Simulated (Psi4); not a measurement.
# SiHF3 (SMILES F[SiH](F)F) at CAM-B3LYP/def2-SVPD

What is the energy change on altering one bond length of SiHF3 at CAM-B3LYP/def2-SVPD? 

Program for the calculation: Psi4 1.11.

2 further runs of the same task are left out: 2 set aside as unsound or not needed.

### 1 The system as given

SiHF3 has 5 atoms, charge 0, and is taken as a singlet. SMILES: `F[SiH](F)F`. The coordinates come from a PBE0-D4/def2-TZVP relaxation.

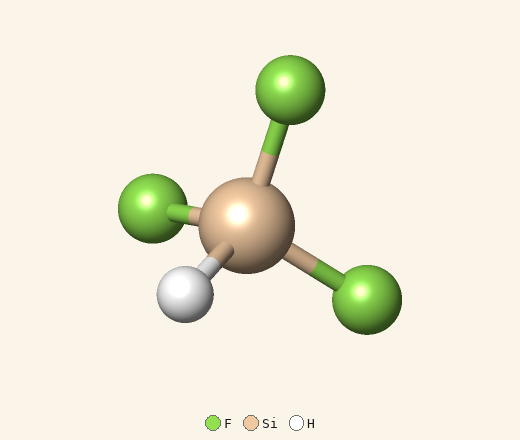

The structure, seen from a chosen angle (fluorine green, silicon light orange, hydrogen white).

### 2 A single-point energy at CAM-B3LYP/def2-SVPD

calc.py

```python
import psi4

psi4.set_memory(1600000000)
psi4.set_num_threads(1)
psi4.set_output_file('run.log', False)

geom = psi4.geometry("""
0 1
F     -0.447100    -0.082200     1.491300
Si     0.040700     0.001700    -0.001800
F     -0.597100     1.281400    -0.657200
F     -0.495900    -1.263300    -0.767200
H      1.499400     0.062400    -0.065100
symmetry c1
""")

psi4.set_options({
    'basis': 'def2-SVPD',
    'puream': True,
    'e_convergence': 1e-09,
    'd_convergence': 1e-08,
    'scf_type': 'pk',
    'dft_radial_points': 99,
    'dft_spherical_points': 590,
})

e, wfn = psi4.energy("CAM-B3LYP", molecule=geom, return_wfn=True)
psi4.oeprop(wfn, "WIBERG_LOWDIN_INDICES", "QUADRUPOLE", "DIPOLE")
print(f'total energy {e:.8f} hartree = {e * 27.211386:.5f} eV')
for k, v in sorted(psi4.core.scalar_variables().items()):
    print(f'{k:45s} {v:18.10f}')
```

On the command line:

```console
$ python calc.py
```

run.log:

```text
[...]
  Running in c1 symmetry.
[...]
  Nuclear repulsion =  188.407850402666924
[...]
  Multiplicity = 1
[...]
  Nalpha       = 21
  Nbeta        = 21
[...]
    Number of basis functions: 101
[...]
   @RKS iter   1:  -589.32800533597640   -4.01315e-01   6.04295e-03 ADIIS/DIIS
[...]
   @RKS iter  10:  -589.44667171677327   -1.93268e-12   1.01226e-09 DIIS
[...]
    Orbital Energies [Eh]
    ---------------------
    Doubly Occupied:
       1A    -66.335692     2A    -24.801425     3A    -24.801375
       4A    -24.801358     5A     -5.488247     6A     -3.852853
       7A     -3.852852     8A     -3.848764     9A     -1.316125
      10A     -1.284995    11A     -1.284963    12A     -0.689017
      13A     -0.613562    14A     -0.613551    15A     -0.600014
      16A     -0.559914    17A     -0.559907    18A     -0.534681
      19A     -0.534662    20A     -0.517682    21A     -0.472337
[...]
  @RKS Final Energy:  -589.44667171677327
   => Energetics <=
    Nuclear Repulsion Energy =            188.4078504026669236
    One-Electron Energy =               -1193.6542888634764950
    Two-Electron Energy =                 455.4301605705007319
    DFT Exchange-Correlation Energy =     -39.6303938264644131
    Empirical Dispersion Energy =           0.0000000000000000
    VV10 Nonlocal Energy =                  0.0000000000000000
    Total Energy =                       -589.4466717167732668
[...]
 Multipole Moments:
 ------------------------------------------------------------------------------------
     Multipole            Electronic (a.u.)      Nuclear  (a.u.)        Total (a.u.)
 ------------------------------------------------------------------------------------
 L = 1.  Multiply by 2.5417464519 to convert [e a0] to [Debye]
 Dipole X            :         -1.7008766            2.2804039            0.5795272
 Dipole Y            :         -0.0707643            0.0949100            0.0241456
 Dipole Z            :          0.0736602           -0.0990473           -0.0253871
 Magnitude           :                                                    0.5805853
 L = 2.  Multiply by 1.3450342976 to convert [e a0^2] to [Debye ang]
 Quadrupole XX       :        -41.6982007           22.1998094          -19.4983913
 Quadrupole XY       :          3.5412776           -3.4243253            0.1169523
[...]
```

Standard output:

```text
total energy -589.44667172 hartree = -16039.66091 eV
CURRENT ENERGY                                   -589.4466717168
CURRENT REFERENCE ENERGY                         -589.4466717168
DD SOLVATION ENERGY                                 0.0000000000
DFT FUNCTIONAL TOTAL ENERGY                      -589.4466717168
DFT TOTAL ENERGY                                 -589.4466717168
DFT VV10 ENERGY                                     0.0000000000
DFT XC ENERGY                                     -39.6303938265
GRID ELECTRONS ALPHA                               20.9999976231
GRID ELECTRONS BETA                                20.9999976231
GRID ELECTRONS TOTAL                               41.9999952461
NUCLEAR REPULSION ENERGY                          188.4078504027
ONE-ELECTRON ENERGY                             -1193.6542888635
PCM POLARIZATION ENERGY                             0.0000000000
PE ENERGY                                           0.0000000000
SCF ITERATION ENERGY                             -589.4466717168
SCF ITERATIONS                                     10.0000000000
SCF TOTAL ENERGY                                 -589.4466717168
TWO-ELECTRON ENERGY                               455.4301605705
XC GRID RADIAL POINTS                              99.0000000000
XC GRID SPHERICAL POINTS                          590.0000000000
XC GRID TOTAL POINTS                           282358.0000000000
```

Run time: 15 s. Hardware: 1 thread of AMD EPYC 7R43 (Zen 3), shared host; peak memory 0.75 GiB.

### 3 The distorted shape: energy and gradient at CAM-B3LYP/def2-SVPD

job.in

```
memory 1600 mb

molecule {
  0 1
  F      0.196830     1.435823     2.409794
  Si     0.684630     1.519723     0.916694
  F      0.046830     2.799423     0.261294
  F     -0.495900    -1.263300    -0.767200
  H      2.143330     1.580423     0.853394
  symmetry c1
  no_reorient
  no_com
}

set basis def2-SVPD
set puream true
set e_convergence 1e-09
set d_convergence 1e-08
set scf_type pk
set dft_radial_points 99
set dft_spherical_points 590

result, w = gradient("cam-b3lyp", return_wfn=True)
oeprop(w, "MULLIKEN_CHARGES", "DIPOLE", "MAYER_INDICES", title="CAM-B3LYP")
```

On the command line:

```console
$ psi4 -n 1 job.in job.out
```

job.out:

```text
[...]
  Running in c1 symmetry.
[...]
  Nuclear repulsion =  151.166411406034456
[...]
  Multiplicity = 1
[...]
  Nalpha       = 21
  Nbeta        = 21
[...]
    Number of basis functions: 101
[...]
   @RKS iter   1:  -588.90830149716658   -5.07974e-01   7.96989e-03 DIIS/ADIIS
[...]
   @RKS iter  16:  -589.19936966225725   -2.61480e-11   7.05980e-09 DIIS
[...]
    Orbital Energies [Eh]
    ---------------------
    Doubly Occupied:
       1A    -66.434043     2A    -24.878923     3A    -24.878864
       4A    -24.645509     5A     -5.584512     6A     -3.949656
       7A     -3.948254     8A     -3.944517     9A     -1.378821
      10A     -1.357315    11A     -1.054252    12A     -0.749459
      13A     -0.675146    14A     -0.658120    15A     -0.641498
      16A     -0.611007    17A     -0.598184    18A     -0.570225
      19A     -0.350667    20A     -0.350628    21A     -0.343752
[...]
  @RKS Final Energy:  -589.19936966225725
   => Energetics <=
    Nuclear Repulsion Energy =            151.1664114060344559
    One-Electron Energy =               -1118.3178612810111190
    Two-Electron Energy =                 417.3980434926312455
    DFT Exchange-Correlation Energy =     -39.4459632799119149
    Empirical Dispersion Energy =           0.0000000000000000
    VV10 Nonlocal Energy =                  0.0000000000000000
    Total Energy =                       -589.1993696622572543
[...]
  -Total Gradient:
     Atom            X                  Y                   Z
    ------   -----------------  -----------------  -----------------
       1        0.008311372322     0.009603478352    -0.010713044478
       2       -0.001623988609     0.015046226040     0.009572295268
       3        0.009959851781    -0.005104807043     0.012382542353
       4       -0.012915195270    -0.029480525741    -0.017808548492
       5       -0.003787814491     0.009890933857     0.006542351278
[...]
 Multipole Moments:
 ------------------------------------------------------------------------------------
     Multipole            Electronic (a.u.)      Nuclear  (a.u.)        Total (a.u.)
 ------------------------------------------------------------------------------------
 L = 1.  Multiply by 2.5417464519 to convert [e a0] to [Debye]
 Dipole X            :        -16.2130541           17.8730108            1.6599567
 Dipole Y            :        -91.2830944           93.7380862            2.4549918
 Dipole Z            :        -56.8033202           58.2453314            1.4420112
 Magnitude           :                                                    3.2957302
[...]
  Mulliken Charges: (a.u.)
   Center  Symbol    Alpha    Beta     Spin     Total
       1     F     4.74891  4.74891  0.00000 -0.49782
       2    SI     6.23566  6.23566  0.00000  1.52868
       3     F     4.74889  4.74889  0.00000 -0.49779
       4     F     4.80463  4.80463  0.00000 -0.60926
       5     H     0.46191  0.46191  0.00000  0.07618
   Total alpha = 21.00000, Total beta = 21.00000, Total charge = -0.00000
  Mayer Bond Indices:
[...]
```

Wall time 27 s (1 thread of AMD EPYC 7R43 (Zen 3), shared host); peak memory 0.84 GiB.

### 4 Summary of results

Level: CAM-B3LYP/def2-SVPD.

| quantity | value |
| --- | --- |
| first shape: total energy | -589.44667 Eh |
| first shape: dipole moment | 1.48 D |
| first shape: HOMO energy | -12.85 eV |
| first shape: LUMO energy | 1.14 eV |
| first shape: HOMO–LUMO gap | 13.99 eV |
| distorted shape: total energy | -589.19937 Eh |
| distorted shape: dipole moment | 8.38 D |
| distorted shape: HOMO energy | -9.35 eV |
| distorted shape: LUMO energy | -4.88 eV |
| distorted shape: HOMO–LUMO gap | 4.48 eV |
| distorted shape: largest force on an atom | 1.891 eV/Å |
| energy change with the Si2–F4 bond stretched from 1.573 to 3.460 Å | 6.729 eV |

What this shows: With the Si2–F4 bond stretched from 1.573 to 3.460 Å the energy rises by 6.73 eV (155 kcal/mol). The first shape isn't relaxed at this level, so the change isn't measured from a minimum. A restricted reference can't describe the breaking bond well at this length. Mulliken charges (distorted shape) run from -0.61 on F4 to +1.53 on Si2; in a basis this large or diffuse they mean little.
